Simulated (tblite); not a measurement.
Geometry relaxation of C₃H₉FSi (part 1 of 4)

System: C₃H₉FSi, SMILES C[Si](C)(C)F.
Method: GFN2-xTB geometry optimisation, gas phase (tblite 0.8.0).

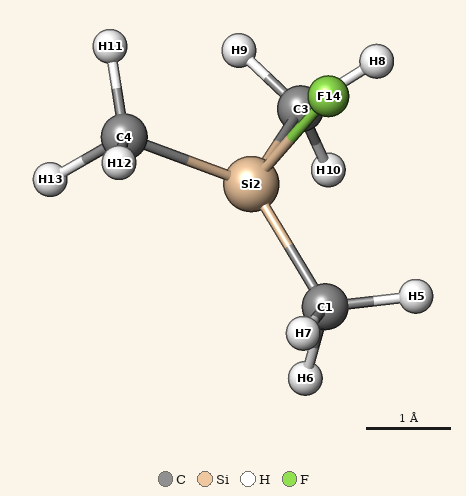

The structure as given in the input (ball-and-stick view, seen at a tilt; atoms are numbered from 1 in the order of the input). Bond lengths as drawn: C–H 1.09 to 1.15 Å, C–Si 1.80 to 1.85 Å and F–Si 1.75 Å.

Results in brief

```tsv
quantity	value
outcome	converged
total energy	−476.7210 eV
hardware	1 CPU thread, shared host
wall time	0.81 s
peak memory	0.42 GiB
```

Input
```
{"job": {"kind": "relax", "xc": "GFN2-xTB", "basis": "xTB"}, "charge": 0, "multiplicity": 1}
C     -1.440200     1.087400     0.007800
Si    -0.016500    -0.011400     0.034000
C      1.671300     0.697000     0.316600
C     -0.207500    -1.816000    -0.112700
H     -1.231600     2.014000    -0.532400
H     -1.688700     1.404700     1.043600
H     -2.356000     0.621000    -0.410800
H      1.981100     1.196100    -0.627000
H      2.419600    -0.052800     0.581800
H      1.615600     1.501400     1.077600
H      0.677900    -2.310700    -0.539500
H     -1.118500    -2.119900    -0.650200
H     -0.320900    -2.234400     0.950800
F      0.176300     0.069000    -1.704900
```

The first line tells a small driver script what to run in tblite; the rest is the geometry in Å.

Launch command:
```bash
OMP_NUM_THREADS=1 python <driver script> task.json out
```

Output
```
step      E/eV     max force
  0    -475.69242    4.110
  1    -476.18218    2.600
  2    -476.33088    1.115
  3    -476.39359    1.320
  4    -476.49856    0.774
  5    -476.52208    0.364
  6    -476.53899    0.318
  7    -476.55619    0.364
  8    -476.57547    0.459
  9    -476.59775    0.441
 10    -476.61589    0.441
 11    -476.62627    0.343
 12    -476.63652    0.408
 13    -476.64830    0.361
 14    -476.65789    0.242
 15    -476.66702    0.198
 16    -476.67619    0.285
 17    -476.68523    0.309
 18    -476.69308    0.200
 19    -476.69830    0.154
 20    -476.70180    0.182
 21    -476.70422    0.139
 22    -476.70502    0.062
 23    -476.70521    0.041
 24    -476.70531    0.044
 25    -476.70543    0.047
 26    -476.70558    0.040
 27    -476.70576    0.031
 28    -476.70591    0.030
 29    -476.70604    0.026
 30    -476.70613    0.026
 31    -476.70621    0.020
 32    -476.70626    0.021
 33    -476.70631    0.022
 34    -476.70637    0.023
 35    -476.70647    0.029
 36    -476.70660    0.023
 37    -476.70670    0.023
 38    -476.70677    0.021
 39    -476.70682    0.021
 40    -476.70693    0.028
 41    -476.70714    0.044
 42    -476.70752    0.061
 43    -476.70804    0.066
 44    -476.70852    0.046
 45    -476.70880    0.027
 46    -476.70891    0.029
 47    -476.70901    0.025
 48    -476.70911    0.019
 49    -476.70919    0.023
 50    -476.70926    0.025
 51    -476.70936    0.026
 52    -476.70957    0.037
 53    -476.70998    0.045
 54    -476.71062    0.070
 55    -476.71135    0.063
 56    -476.71172    0.149
 57    -476.71288    0.057
 58    -476.71371    0.064
 59    -476.70234    0.482
 60    -476.71488    0.080
 61    -476.71557    0.069
 62    -476.69898    0.658
 63    -476.71639    0.050
 64    -476.71704    0.039
 65    -476.69947    0.650
 66    -476.71779    0.031
 67    -476.71832    0.022
 68    -476.71586    0.302
 69    -476.71910    0.013
 70    -476.71943    0.025
 71    -476.71964    0.085
 72    -476.71978    0.044
 73    -476.71988    0.028
 74    -476.72014    0.019
 75    -476.72028    0.022
 76    -476.72043    0.024
 77    -476.72063    0.021
 78    -476.72083    0.027
 79    -476.72091    0.022
 80    -476.72090    0.045
 81    -476.72098    0.016
 82    -476.72100    0.009
```

Trajectory as extended XYZ (Å, eV, eV/Å), 57 of the 83 frames kept, from step=0 to step=82
```
14
Properties=species:S:1:pos:R:3:forces:R:3 step=0 energy=-475.69242
C    -1.4402    1.0874    0.0078   -2.6880   1.7250   1.4090
Si   -0.0165   -0.0114    0.0340    1.6580  -0.1780  -3.7570
C     1.6713    0.6970    0.3166    0.8880   1.2690   0.5670
C    -0.2075   -1.8160   -0.1127   -0.5360  -2.8280   2.3510
H    -1.2316    2.0140   -0.5324   -0.0410  -0.3440  -0.0450
H    -1.6887    1.4047    1.0436   -0.1750  -0.0690  -0.5530
H    -2.3560    0.6210   -0.4108    0.6740   0.3350   0.1950
H     1.9811    1.1961   -0.6270   -0.1310  -0.4660   0.6880
H     2.4196   -0.0528    0.5818   -0.1340   0.3750   0.0660
H     1.6156    1.5014    1.0776    0.4370  -0.5800  -0.2480
H     0.6779   -2.3107   -0.5395   -0.5370   0.3290   0.0690
H    -1.1185   -2.1199   -0.6502    0.5750   0.1950   0.1220
H    -0.3209   -2.2344    0.9508    0.1050   0.0880  -1.3850
F     0.1763    0.0690   -1.7049   -0.0940   0.1480   0.5190
14
Properties=species:S:1:pos:R:3:forces:R:3 step=1 energy=-476.18218
C    -1.4787    1.1120    0.0279   -0.1650   0.2010   0.3500
Si    0.0072   -0.0139   -0.0197    0.0670   0.0780  -2.5980
C     1.6840    0.7151    0.3247    0.4330   0.3350   0.1650
C    -0.2152   -1.8564   -0.0791   -0.0960  -0.7410   0.7280
H    -1.2322    2.0091   -0.5331   -0.1730  -0.0610  -0.0530
H    -1.6912    1.4037    1.0357   -0.4450   0.2490   0.4460
H    -2.3464    0.6257   -0.4080    0.0340   0.1640   0.0380
H     1.9793    1.1895   -0.6171    0.1400  -0.1340   0.3450
H     2.4176   -0.0474    0.5827   -0.0140   0.3390   0.1170
H     1.6218    1.4932    1.0740    0.3680  -0.0490   0.2260
H     0.6702   -2.3059   -0.5385   -0.3810   0.0200   0.0980
H    -1.1103   -2.1171   -0.6485    0.3270  -0.0120   0.1140
H    -0.3194   -2.2331    0.9310   -0.0520  -0.4830   0.0010
F     0.1750    0.0711   -1.6974   -0.0430   0.0950   0.0220
14
Properties=species:S:1:pos:R:3:forces:R:3 step=3 energy=-476.39359
C    -1.4893    1.1230    0.0434    0.3620  -0.1820   0.0400
Si    0.0151   -0.0132   -0.1140   -0.1460   0.0370  -0.0380
C     1.6949    0.7269    0.3305   -0.2990  -0.1400  -0.0460
C    -0.2188   -1.8815   -0.0555    0.0500   0.4000   0.0220
H    -1.2406    2.0070   -0.5347   -0.2280   0.1080   0.0270
H    -1.7094    1.4133    1.0528   -0.2430   0.1180   0.2710
H    -2.3448    0.6336   -0.4056   -0.1390   0.1340   0.0630
H     1.9882    1.1860   -0.6042    0.3920   0.1800   0.0260
H     2.4188   -0.0342    0.5888    0.1180   0.1190   0.1640
H     1.6377    1.4917    1.0851    0.1920   0.0610   0.2790
H     0.6550   -2.3071   -0.5342   -0.0500  -0.2740   0.0480
H    -1.0972   -2.1192   -0.6434   -0.0070  -0.2140   0.0490
H    -0.3223   -2.2565    0.9382   -0.0740  -0.4460   0.4100
F     0.1743    0.0759   -1.7125    0.0720   0.1010  -1.3140
14
Properties=species:S:1:pos:R:3:forces:R:3 step=4 energy=-476.49856
C    -1.4837    1.1242    0.0557    0.0210  -0.0630   0.0240
Si    0.0167   -0.0123   -0.1732   -0.0520   0.1290   0.3490
C     1.6879    0.7284    0.3321   -0.0910   0.0300  -0.0430
C    -0.2191   -1.8805   -0.0413   -0.0040   0.1010   0.2320
H    -1.2555    2.0100   -0.5345   -0.1980   0.0970   0.1580
H    -1.7309    1.4240    1.0742    0.0790  -0.1190  -0.2480
H    -2.3491    0.6445   -0.4012   -0.0140   0.1460   0.1710
H     2.0107    1.1915   -0.5951    0.3370   0.1920   0.1080
H     2.4249   -0.0211    0.5998   -0.0270   0.0410   0.0980
H     1.6560    1.4932    1.1039   -0.0250  -0.1710  -0.0350
H     0.6432   -2.3194   -0.5293    0.0400  -0.2760   0.1000
H    -1.0890   -2.1297   -0.6379   -0.0980  -0.2130   0.0950
H    -0.3275   -2.2907    0.9616    0.0210   0.0680  -0.2350
F     0.1771    0.0833   -1.7801    0.0100   0.0370  -0.7730
14
Properties=species:S:1:pos:R:3:forces:R:3 step=6 energy=-476.53899
C    -1.4813    1.1240    0.0611   -0.0480   0.0300  -0.1170
Si    0.0172   -0.0063   -0.2018    0.0710   0.0440  -0.0910
C     1.6841    0.7313    0.3301    0.1020   0.0360  -0.0900
C    -0.2191   -1.8780   -0.0297    0.0080  -0.0380  -0.0950
H    -1.2727    2.0158   -0.5263   -0.1290   0.1300   0.1430
H    -1.7380    1.4240    1.0756    0.1850  -0.1560  -0.1570
H    -2.3524    0.6565   -0.3909   -0.0790   0.0300   0.1070
H     2.0379    1.2029   -0.5835    0.2460   0.1620   0.1200
H     2.4253   -0.0120    0.6097   -0.1040  -0.0380   0.0370
H     1.6634    1.4862    1.1123   -0.1640  -0.1300  -0.0640
H     0.6365   -2.3373   -0.5201    0.0050  -0.1560   0.1490
H    -1.0872   -2.1442   -0.6284   -0.0590  -0.1260   0.1440
H    -0.3294   -2.3055    0.9657    0.0340   0.2330  -0.1760
F     0.1776    0.0882   -1.8390   -0.0700  -0.0210   0.0920
14
Properties=species:S:1:pos:R:3:forces:R:3 step=7 energy=-476.55619
C    -1.4811    1.1241    0.0590   -0.0040   0.0210  -0.1590
Si    0.0189   -0.0021   -0.2131    0.0920  -0.0340  -0.3070
C     1.6852    0.7332    0.3261    0.1190   0.0090  -0.0950
C    -0.2187   -1.8768   -0.0286    0.0210  -0.0310  -0.2390
H    -1.2841    2.0224   -0.5179   -0.0820   0.1720   0.0630
H    -1.7347    1.4187    1.0702    0.1800  -0.1260   0.0420
H    -2.3562    0.6626   -0.3829   -0.1410  -0.0480   0.0210
H     2.0573    1.2132   -0.5751    0.2020   0.1380   0.0810
H     2.4221   -0.0095    0.6151   -0.0880  -0.0940   0.0110
H     1.6610    1.4790    1.1134   -0.2000  -0.0460  -0.0060
H     0.6343   -2.3501   -0.5115    0.0070  -0.0930   0.1130
H    -1.0888   -2.1546   -0.6199   -0.0460  -0.0720   0.1080
H    -0.3291   -2.3040    0.9617    0.0220   0.2340   0.0140
F     0.1757    0.0895   -1.8620   -0.0820  -0.0310   0.3530
14
Properties=species:S:1:pos:R:3:forces:R:3 step=9 energy=-476.59775
C    -1.4801    1.1243    0.0434    0.0250   0.0190  -0.0880
Si    0.0276    0.0060   -0.2495    0.0290  -0.1150  -0.4160
C     1.6935    0.7378    0.3101    0.0520  -0.0260  -0.0300
C    -0.2163   -1.8740   -0.0394    0.0230  -0.0330  -0.2270
H    -1.3168    2.0510   -0.4943   -0.0010   0.1170  -0.0990
H    -1.7115    1.3954    1.0598    0.1700  -0.0950   0.3470
H    -2.3751    0.6733   -0.3631   -0.1130  -0.1180  -0.1340
H     2.1183    1.2480   -0.5504    0.0720   0.0180   0.0280
H     2.4090   -0.0122    0.6280   -0.0200  -0.1490  -0.0550
H     1.6392    1.4583    1.1150   -0.2160   0.0820   0.0860
H     0.6322   -2.3883   -0.4852    0.0180   0.0320  -0.0580
H    -1.0983   -2.1848   -0.5942   -0.0080   0.0450  -0.0620
H    -0.3262   -2.2799    0.9522    0.0020   0.2370   0.3720
F     0.1662    0.0906   -1.8977   -0.0350  -0.0150   0.3370
14
Properties=species:S:1:pos:R:3:forces:R:3 step=10 energy=-476.61589
C    -1.4800    1.1251    0.0332   -0.0060   0.0280   0.0310
Si    0.0327    0.0074   -0.2720   -0.0330  -0.0790  -0.1870
C     1.6992    0.7397    0.3015   -0.0220  -0.0290   0.0350
C    -0.2147   -1.8741   -0.0489    0.0060  -0.0410  -0.0440
H    -1.3325    2.0681   -0.4847    0.0100   0.0000  -0.1110
H    -1.6937    1.3802    1.0606    0.1730  -0.1120   0.2850
H    -2.3868    0.6754   -0.3565    0.0010  -0.0720  -0.1380
H     2.1496    1.2657   -0.5378    0.0010  -0.0550   0.0390
H     2.4015   -0.0182    0.6325   -0.0050  -0.1090  -0.0820
H     1.6215    1.4493    1.1162   -0.1810   0.0620   0.0570
H     0.6329   -2.4064   -0.4739    0.0050   0.0660  -0.1240
H    -1.1042   -2.1985   -0.5835    0.0280   0.0770  -0.1240
H    -0.3242   -2.2586    0.9533    0.0090   0.2600   0.3560
F     0.1605    0.0904   -1.9052    0.0150   0.0050   0.0070
14
Properties=species:S:1:pos:R:3:forces:R:3 step=12 energy=-476.63652
C    -1.4813    1.1270    0.0268    0.0010  -0.0290   0.1380
Si    0.0351    0.0051   -0.2955   -0.0630   0.0350   0.1500
C     1.7025    0.7396    0.2965   -0.1320  -0.0390   0.0760
C    -0.2134   -1.8769   -0.0569   -0.0160   0.0320   0.2300
H    -1.3452    2.0819   -0.4816   -0.0020  -0.1430  -0.0160
H    -1.6661    1.3587    1.0731    0.1270  -0.1180  -0.0020
H    -2.3953    0.6735   -0.3578    0.1510   0.0370  -0.0260
H     2.1759    1.2777   -0.5243   -0.0710  -0.1010   0.0610
H     2.3936   -0.0297    0.6311   -0.0270  -0.0050  -0.0570
H     1.5944    1.4432    1.1183   -0.0860  -0.0480  -0.0250
H     0.6341   -2.4181   -0.4711   -0.0340   0.0580  -0.0840
H    -1.1080   -2.2058   -0.5810    0.0650   0.0560  -0.0780
H    -0.3211   -2.2211    0.9692    0.0300   0.2410   0.0370
F     0.1565    0.0903   -1.9120    0.0570   0.0240  -0.4030
14
Properties=species:S:1:pos:R:3:forces:R:3 step=13 energy=-476.64830
C    -1.4815    1.1274    0.0278    0.0430  -0.0720   0.1080
Si    0.0344    0.0039   -0.3082   -0.0330   0.0880   0.1310
C     1.7003    0.7380    0.2965   -0.1420  -0.0380   0.0440
C    -0.2131   -1.8776   -0.0558   -0.0120   0.1050   0.2310
H    -1.3514    2.0845   -0.4820    0.0010  -0.1810   0.0680
H    -1.6481    1.3444    1.0837    0.0760  -0.0990  -0.1530
H    -2.3954    0.6728   -0.3608    0.1770   0.0680   0.0610
H     2.1866    1.2799   -0.5156   -0.1180  -0.1050   0.0730
H     2.3891   -0.0363    0.6280   -0.0590   0.0430  -0.0160
H     1.5775    1.4401    1.1200   -0.0340  -0.1100  -0.0580
H     0.6332   -2.4212   -0.4732   -0.0660   0.0610   0.0070
H    -1.1071   -2.2068   -0.5831    0.0780   0.0390   0.0120
H    -0.3189   -2.1947    0.9833    0.0360   0.1830  -0.1490
F     0.1563    0.0911   -1.9258    0.0510   0.0180  -0.3570
14
Properties=species:S:1:pos:R:3:forces:R:3 step=15 energy=-476.66702
C    -1.4769    1.1234    0.0322    0.1220  -0.1030  -0.0500
Si    0.0330    0.0067   -0.3341    0.0550   0.0590  -0.1540
C     1.6901    0.7332    0.2968   -0.0640  -0.0440  -0.0330
C    -0.2123   -1.8706   -0.0479    0.0170   0.1860  -0.0650
H    -1.3630    2.0812   -0.4770    0.0540  -0.0950   0.1280
H    -1.6166    1.3167    1.0944   -0.0030  -0.0390  -0.1490
H    -2.3887    0.6753   -0.3606    0.0640  -0.0070   0.1210
H     2.2006    1.2799   -0.4962   -0.1640  -0.0600   0.0220
H     2.3777   -0.0440    0.6244   -0.0960   0.0340   0.0520
H     1.5487    1.4285    1.1217   -0.0010  -0.1150  -0.0230
H     0.6266   -2.4244   -0.4723   -0.0600   0.0920   0.1480
H    -1.1011   -2.2080   -0.5820    0.0440   0.0450   0.1480
H    -0.3140   -2.1456    1.0009    0.0190   0.0500  -0.1710
F     0.1576    0.0933   -1.9655    0.0140  -0.0030   0.0240
14
Properties=species:S:1:pos:R:3:forces:R:3 step=16 energy=-476.67619
C    -1.4711    1.1183    0.0320    0.1200  -0.0830  -0.1000
Si    0.0342    0.0104   -0.3525    0.0820   0.0020  -0.2730
C     1.6833    0.7296    0.2949   -0.0100  -0.0380  -0.0440
C    -0.2113   -1.8614   -0.0462    0.0240   0.1640  -0.1870
H    -1.3698    2.0788   -0.4691    0.0950  -0.0050   0.0990
H    -1.5983    1.2993    1.0947   -0.0250  -0.0110  -0.0480
H    -2.3846    0.6773   -0.3557   -0.0250  -0.0840   0.0960
H     2.2076    1.2807   -0.4839   -0.1630  -0.0250  -0.0310
H     2.3682   -0.0474    0.6248   -0.0870  -0.0120   0.0710
H     1.5319    1.4178    1.1218   -0.0060  -0.0740   0.0230
H     0.6216   -2.4263   -0.4661   -0.0080   0.1040   0.1610
H    -1.0976   -2.2095   -0.5758   -0.0100   0.0620   0.1550
H    -0.3106   -2.1165    1.0045    0.0060   0.0040  -0.0790
F     0.1582    0.0944   -1.9889    0.0050  -0.0040   0.1570
14
Properties=species:S:1:pos:R:3:forces:R:3 step=18 energy=-476.69308
C    -1.4550    1.1045    0.0253   -0.0050   0.0020  -0.0620
Si    0.0418    0.0178   -0.4017    0.0480  -0.0540  -0.1870
C     1.6700    0.7211    0.2883    0.0410  -0.0140   0.0040
C    -0.2081   -1.8353   -0.0517    0.0020   0.0020  -0.1280
H    -1.3794    2.0777   -0.4466    0.1380   0.1030   0.0130
H    -1.5572    1.2591    1.0919   -0.0190   0.0050   0.0820
H    -2.3797    0.6752   -0.3399   -0.0880  -0.1650   0.0200
H     2.2176    1.2847   -0.4599   -0.1000   0.0380  -0.1140
H     2.3427   -0.0580    0.6298   -0.0290  -0.0890   0.0650
H     1.4929    1.3901    1.1228   -0.0120   0.0070   0.0720
H     0.6144   -2.4272   -0.4440    0.1250   0.0810   0.0770
H    -1.0947   -2.2108   -0.5541   -0.1210   0.0820   0.0650
H    -0.3027   -2.0498    1.0057   -0.0080  -0.0160   0.0480
F     0.1592    0.0967   -2.0313    0.0290   0.0180   0.0450
14
Properties=species:S:1:pos:R:3:forces:R:3 step=19 energy=-476.69830
C    -1.4494    1.0992    0.0218   -0.0600   0.0250  -0.0100
Si    0.0455    0.0192   -0.4208    0.0000  -0.0270  -0.0300
C     1.6658    0.7174    0.2866    0.0260  -0.0100   0.0280
C    -0.2070   -1.8257   -0.0559   -0.0130  -0.0610  -0.0170
H    -1.3778    2.0785   -0.4385    0.1150   0.0870  -0.0060
H    -1.5432    1.2452    1.0915   -0.0060  -0.0030   0.0590
H    -2.3790    0.6698   -0.3339   -0.0500  -0.1320   0.0020
H     2.2155    1.2855   -0.4552   -0.0530   0.0500  -0.1120
H     2.3329   -0.0641    0.6328   -0.0060  -0.0830   0.0440
H     1.4791    1.3803    1.1241   -0.0050   0.0150   0.0580
H     0.6152   -2.4237   -0.4347    0.1440   0.0470   0.0270
H    -1.0966   -2.2079   -0.5452   -0.1320   0.0670   0.0180
H    -0.2999   -2.0261    1.0053   -0.0080  -0.0050   0.0420
F     0.1607    0.0977   -2.0433    0.0480   0.0300  -0.1050
14
Properties=species:S:1:pos:R:3:forces:R:3 step=20 energy=-476.70180
C    -1.4469    1.0963    0.0199   -0.0750   0.0300   0.0230
Si    0.0477    0.0193   -0.4314   -0.0350   0.0030   0.0700
C     1.6633    0.7147    0.2867    0.0090  -0.0020   0.0270
C    -0.2067   -1.8207   -0.0585   -0.0180  -0.0800   0.0610
H    -1.3726    2.0791   -0.4342    0.0710   0.0480  -0.0070
H    -1.5365    1.2380    1.0920    0.0030  -0.0120   0.0180
H    -2.3786    0.6634   -0.3306   -0.0080  -0.0760  -0.0040
H     2.2096    1.2853   -0.4560   -0.0170   0.0420  -0.0770
H     2.3272   -0.0690    0.6353    0.0040  -0.0560   0.0200
H     1.4721    1.3753    1.1259    0.0030   0.0080   0.0320
H     0.6186   -2.4186   -0.4290    0.1210   0.0140  -0.0040
H    -1.0999   -2.2032   -0.5400   -0.1080   0.0400  -0.0090
H    -0.2985   -2.0134    1.0053   -0.0070   0.0050   0.0210
F     0.1631    0.0989   -2.0507    0.0560   0.0350  -0.1700
14
Properties=species:S:1:pos:R:3:forces:R:3 step=22 energy=-476.70502
C    -1.4481    1.0954    0.0204   -0.0220   0.0120   0.0120
Si    0.0471    0.0190   -0.4357   -0.0300   0.0140   0.0410
C     1.6619    0.7126    0.2887   -0.0060   0.0080  -0.0110
C    -0.2074   -1.8207   -0.0581   -0.0070  -0.0290   0.0420
H    -1.3628    2.0795   -0.4330   -0.0070  -0.0100   0.0090
H    -1.5357    1.2358    1.0939    0.0040  -0.0170  -0.0240
H    -2.3776    0.6545   -0.3294    0.0180   0.0090  -0.0030
H     2.1991    1.2843   -0.4623    0.0060   0.0050   0.0060
H     2.3245   -0.0739    0.6375   -0.0050   0.0030  -0.0180
H     1.4710    1.3739    1.1289    0.0130  -0.0150  -0.0110
H     0.6263   -2.4110   -0.4262    0.0180  -0.0060  -0.0050
H    -1.1063   -2.1958   -0.5377   -0.0180  -0.0040   0.0000
H    -0.2984   -2.0097    1.0068   -0.0050   0.0040   0.0000
F     0.1682    0.1015   -2.0590    0.0400   0.0260  -0.0390
14
Properties=species:S:1:pos:R:3:forces:R:3 step=23 energy=-476.70521
C    -1.4487    1.0959    0.0207   -0.0050   0.0030   0.0000
Si    0.0463    0.0192   -0.4351   -0.0130   0.0020   0.0070
C     1.6619    0.7128    0.2886   -0.0060   0.0030  -0.0140
C    -0.2076   -1.8217   -0.0572   -0.0030  -0.0100   0.0130
H    -1.3627    2.0795   -0.4331   -0.0100  -0.0050   0.0100
H    -1.5360    1.2357    1.0939    0.0000  -0.0130  -0.0140
H    -2.3774    0.6544   -0.3297    0.0060   0.0090  -0.0040
H     2.1992    1.2845   -0.4626    0.0020   0.0020   0.0090
H     2.3247   -0.0739    0.6372   -0.0090   0.0060  -0.0200
H     1.4716    1.3740    1.1290    0.0120  -0.0140  -0.0110
H     0.6270   -2.4111   -0.4265    0.0000   0.0000   0.0050
H    -1.1070   -2.1957   -0.5379   -0.0030  -0.0050   0.0090
H    -0.2987   -2.0103    1.0075   -0.0040  -0.0010   0.0030
F     0.1692    0.1022   -2.0602    0.0330   0.0230   0.0070
```

Hardware: one thread of Arm Neoverse V2. The machine was shared with other jobs.
